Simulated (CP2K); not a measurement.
# C7H9N (3,5-Dimethylpyridine) at DFTB2

Aim: the energy difference between two shapes of C7H9N (3,5-Dimethylpyridine) at DFTB2, from 2 runs. 

Program for the calculation: CP2K 2026.2.

4 further runs of the same task are left out: 3 that didn't finish, 1 set aside as unsound or not needed.

## (1) Starting point

C7H9N: 17 atoms, total charge 0, spin state singlet. As SMILES, `Cc1cncc(C)c1`. The coordinates come from a GFN2-xTB relaxation.

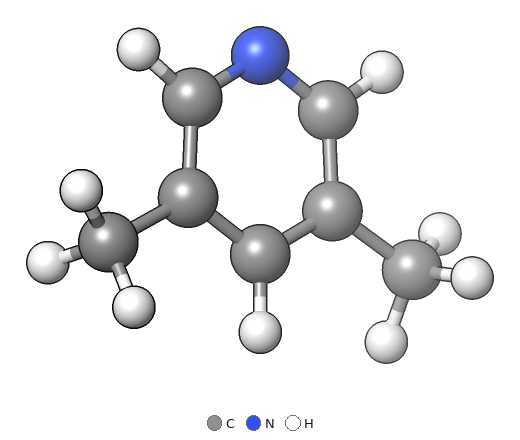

The structure, seen from a chosen angle (carbon grey, nitrogen blue, hydrogen white).

## (2) The energy at DFTB2

Contents of molecule.pdb:

```
HETATM    1 C    MOL A   1       1.359  -2.227   0.107  1.00  0.00           C
HETATM    2 C    MOL A   1       0.891  -0.811  -0.013  1.00  0.00           C
HETATM    3 C    MOL A   1       1.786   0.234  -0.222  1.00  0.00           C
HETATM    4 N    MOL A   1       1.424   1.501  -0.314  1.00  0.00           N
HETATM    5 C    MOL A   1       0.142   1.798  -0.203  1.00  0.00           C
HETATM    6 C    MOL A   1      -0.854   0.850   0.005  1.00  0.00           C
HETATM    7 C    MOL A   1      -2.296   1.240   0.099  1.00  0.00           C
HETATM    8 C    MOL A   1      -0.453  -0.477   0.100  1.00  0.00           C
HETATM    9 H    MOL A   1       0.608  -2.917  -0.273  1.00  0.00           H
HETATM   10 H    MOL A   1       2.287  -2.374  -0.440  1.00  0.00           H
HETATM   11 H    MOL A   1       1.541  -2.470   1.155  1.00  0.00           H
HETATM   12 H    MOL A   1       2.847   0.044  -0.323  1.00  0.00           H
HETATM   13 H    MOL A   1      -0.101   2.850  -0.282  1.00  0.00           H
HETATM   14 H    MOL A   1      -2.756   1.202  -0.889  1.00  0.00           H
HETATM   15 H    MOL A   1      -2.839   0.559   0.751  1.00  0.00           H
HETATM   16 H    MOL A   1      -2.397   2.254   0.479  1.00  0.00           H
HETATM   17 H    MOL A   1      -1.189  -1.253   0.262  1.00  0.00           H
END
```

Contents of job.inp:

```
&FORCE_EVAL
 METHOD QS
 &DFT
  # Quickstep
  &QS
   METHOD DFTB
   EPS_DEFAULT 1.0E-10
   &DFTB
    SELF_CONSISTENT T
    &PARAMETER
     PARAM_FILE_PATH DFTB/scc
     PARAM_FILE_NAME scc_parameter
     UFF_FORCE_FIELD uff_table
    &END
   &END
  &END
  # isolated system
  &POISSON
   PERIODIC NONE
   POISSON_SOLVER ANALYTIC
  &END
  # SCF settings
  &SCF
   SCF_GUESS ATOMIC
   EPS_SCF 1.0E-07
   MAX_SCF 30
   &OT
    MINIMIZER CG
    PRECONDITIONER FULL_SINGLE_INVERSE
   &END
   &OUTER_SCF
    EPS_SCF 1.0E-07
    MAX_SCF 5
   &END
  &END
  &PRINT
   &MOMENTS
    PERIODIC F
    REFERENCE COM
    MAX_MOMENT 1
   &END
   &MO_CUBES
    NLUMO 3
    NHOMO -1
    WRITE_CUBE F
   &END
   &HIRSHFELD OFF
   &END
  &END
 &END
 &SUBSYS
  # vacuum box
  &CELL
   ABC 21.7 21.8 18
   PERIODIC NONE
  &END
  &TOPOLOGY
   COORD_FILE_NAME molecule.pdb
   COORD_FILE_FORMAT PDB
   CONN_FILE_FORMAT OFF
   &CENTER_COORDINATES
   &END
  &END
 &END
&END
&GLOBAL
 PROJECT_NAME job
 RUN_TYPE ENERGY
 PRINT_LEVEL MEDIUM
&END
```

Started as:

```console
$ OMP_NUM_THREADS=1 cp2k.psmp -i job.inp > job.out 2>&1
```

What it wrote:

```text
CP2K| version string:                                       CP2K version 2026.2
[...]
 GLOBAL| Method name                                                        CP2K
[...]
 GLOBAL| Run type                                                         ENERGY
[...]
                             - Atoms:                                         17
[...]
                             - Spherical basis functions:                     41
[...]
 Number of electrons:                                                         42
[...]
     1 OT CG       0.80E-01    0.1     0.19850778       -13.0381005052 -1.30E+01
[...]
    13 OT CG       0.18E+00    0.0     0.00000006       -17.7962903023 -4.44E-12
  *** SCF run converged in    13 steps ***
[...]
 TB_DIPOLE| Moment [Debye]         -0.96756248      -1.02037749       0.21282518
 TB_DIPOLE| Derivative [a.u.]       0.00000000       0.00000000       0.00000000
 *** WARNING in qs_scf_post_tb.F:608 :: Printing of MO cube files not ***
 *** implemented for TB methods.                                      ***
 ENERGY| Total FORCE_EVAL ( QS ) energy [hartree]            -17.796290302335134
[...]
```

Run time: 2.5 s. Hardware: 1 thread of Intel Xeon Platinum 8259CL at 2.50GHz (Skylake/Cascade Lake), shared host; peak memory 0.19 GiB.

## (3) The distorted shape at the same level

Contents of molecule.pdb:

```
HETATM    1 C    MOL A   1       1.414  -2.210   0.133  1.00  0.00           C
HETATM    2 C    MOL A   1       0.915  -0.784  -0.046  1.00  0.00           C
HETATM    3 C    MOL A   1       1.737   0.200  -0.134  1.00  0.00           C
HETATM    4 N    MOL A   1       1.427   1.527  -0.305  1.00  0.00           N
HETATM    5 C    MOL A   1       0.186   1.824  -0.175  1.00  0.00           C
HETATM    6 C    MOL A   1      -0.824   0.809  -0.046  1.00  0.00           C
HETATM    7 C    MOL A   1      -2.337   1.334   0.108  1.00  0.00           C
HETATM    8 C    MOL A   1      -0.510  -0.461   0.003  1.00  0.00           C
HETATM    9 H    MOL A   1       0.611  -2.936  -0.323  1.00  0.00           H
HETATM   10 H    MOL A   1       2.331  -2.367  -0.507  1.00  0.00           H
HETATM   11 H    MOL A   1       1.525  -2.592   1.141  1.00  0.00           H
HETATM   12 H    MOL A   1       2.792   0.023  -0.279  1.00  0.00           H
HETATM   13 H    MOL A   1      -0.105   2.816  -0.277  1.00  0.00           H
HETATM   14 H    MOL A   1      -2.710   1.186  -0.884  1.00  0.00           H
HETATM   15 H    MOL A   1      -2.873   0.526   0.731  1.00  0.00           H
HETATM   16 H    MOL A   1      -2.386   2.274   0.371  1.00  0.00           H
HETATM   17 H    MOL A   1      -1.141  -1.292   0.314  1.00  0.00           H
END
```

Contents of gas.inp:

```
&FORCE_EVAL
    METHOD QS
    &DFT
        ! Quickstep
        &QS
            METHOD DFTB
            EPS_DEFAULT 1.0E-10
            &DFTB
                SELF_CONSISTENT T
                &PARAMETER
                    PARAM_FILE_PATH DFTB/scc
                    PARAM_FILE_NAME scc_parameter
                    UFF_FORCE_FIELD uff_table
                &END PARAMETER
            &END DFTB
        &END QS
        &POISSON
            PERIODIC NONE
            POISSON_SOLVER ANALYTIC
        &END POISSON
        &SCF
            SCF_GUESS ATOMIC
            EPS_SCF 1.0E-07
            MAX_SCF 30
            &OT
                MINIMIZER CG
                PRECONDITIONER FULL_SINGLE_INVERSE
            &END OT
            &OUTER_SCF
                EPS_SCF 1.0E-07
                MAX_SCF 5
            &END OUTER_SCF
        &END SCF
        &PRINT
            &MOMENTS
                PERIODIC F
                REFERENCE COM
                MAX_MOMENT 1
            &END MOMENTS
            &MO_CUBES
                NLUMO 3
                NHOMO -1
                WRITE_CUBE F
            &END MO_CUBES
            &HIRSHFELD OFF
            &END HIRSHFELD
        &END PRINT
    &END DFT
    &SUBSYS
        &CELL
            ABC 21.7 21.8 18
            PERIODIC NONE
        &END CELL
        &TOPOLOGY
            COORD_FILE_NAME molecule.pdb
            COORD_FILE_FORMAT PDB
            CONN_FILE_FORMAT OFF
            &CENTER_COORDINATES
            &END CENTER_COORDINATES
        &END TOPOLOGY
    &END SUBSYS
&END FORCE_EVAL

&GLOBAL
    PROJECT gas
    RUN_TYPE ENERGY
    PRINT_LEVEL MEDIUM
&END GLOBAL
```

Started as:

```console
$ OMP_NUM_THREADS=1 cp2k.psmp gas.inp > gas.out
```

What it wrote:

```text
CP2K| version string:                                       CP2K version 2026.2
[...]
 GLOBAL| Method name                                                        CP2K
[...]
 GLOBAL| Run type                                                         ENERGY
[...]
                             - Atoms:                                         17
[...]
                             - Spherical basis functions:                     41
[...]
 Number of electrons:                                                         42
[...]
     1 OT CG       0.80E-01    0.0     0.19377314       -12.7441767286 -1.27E+01
[...]
    11 OT CG       0.16E+00    0.0     0.00000006       -17.7316622118 -2.11E-12
  *** SCF run converged in    11 steps ***
[...]
 TB_DIPOLE| Moment [Debye]         -1.02010738      -0.69326606       0.31155494
 TB_DIPOLE| Derivative [a.u.]       0.00000000       0.00000000       0.00000000
 *** WARNING in qs_scf_post_tb.F:608 :: Printing of MO cube files not ***
 *** implemented for TB methods.                                      ***
 ENERGY| Total FORCE_EVAL ( QS ) energy [hartree]            -17.731662211846473
[...]
```

Wall time 2 s (1 thread of Intel Xeon Platinum 8259CL at 2.50GHz (Skylake/Cascade Lake), shared host); peak memory 0.19 GiB.

## (4) Outcome

Level: DFTB2.

| quantity | value |
| --- | --- |
| first shape: total energy | -17.79629 Eh |
| first shape: dipole moment (from atomic charges alone) | 1.42 D |
| distorted shape: total energy | -17.73166 Eh |
| distorted shape: dipole moment (from atomic charges alone) | 1.27 D |
| energy change with the atoms displaced | 1.759 eV |

**Reading.** With the atoms displaced the energy rises by 1.76 eV (41 kcal/mol). The first shape isn't relaxed at this level, so the change isn't measured from a minimum. The dipole (first shape) comes from point charges on the atoms alone, without atomic dipoles, so it is partial. The dipole (distorted shape) comes from point charges on the atoms alone, without atomic dipoles, so it is partial.
